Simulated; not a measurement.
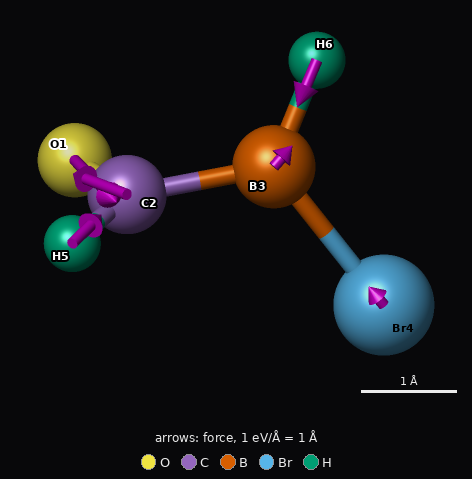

Starting geometry of CH$_{2}$BBrO with the computed forces as purple arrows. Style: ball-and-stick. Shown face on.

The start comes from PBE-D4/def2-SVP.

The calculation used RKS PBE0-D4/def2-TZVP. (force threshold 0.005 eV/Å; at most 150 steps)

Q: What follows when this structure is relaxed?

A: It isn't relaxed: the largest force vector, on O1, is 1.36 eV/Å. The final displacements have little in common with the starting forces (cosine between the two patterns 0.22). After 11 accepted moves (13 points after the start) the energy has fallen by 0.043 eV. The largest force component goes from 1.2 to 0.0046 eV/Å. The line search rejected the trial steps at points 2, 9 of the run, counted from 0. O1 moves most after the best rigid fit: 0.16 Å. Largest moves by element: O 0.16 Å, H 0.15 Å, Br 0.12 Å, C 0.06 Å, B 0.03 Å. Near-neighbour distances that change, for instance: B3–H6 1.210 → 1.188 Å, O1–C2 1.230 → 1.210 Å, C2–H5 1.130 → 1.113 Å, B3–Br4 1.908 → 1.892 Å. Bond angles that change, for instance: O1–C2–B3 109.7° → 117.0°, B3–C2–H5 128.7° → 122.7°.

Cost: the PBE0-D4/def2-TZVP relaxation behind this (6 atoms in its input) took 2.3 min of wall time on 2 threads of AMD EPYC 7571. Command: `dft run in.yaml --threads 2 --pin off --events-out ev --progress --plain --max-ram 4352MiB`. The host was shared, so the time is rough. The program was a development build.
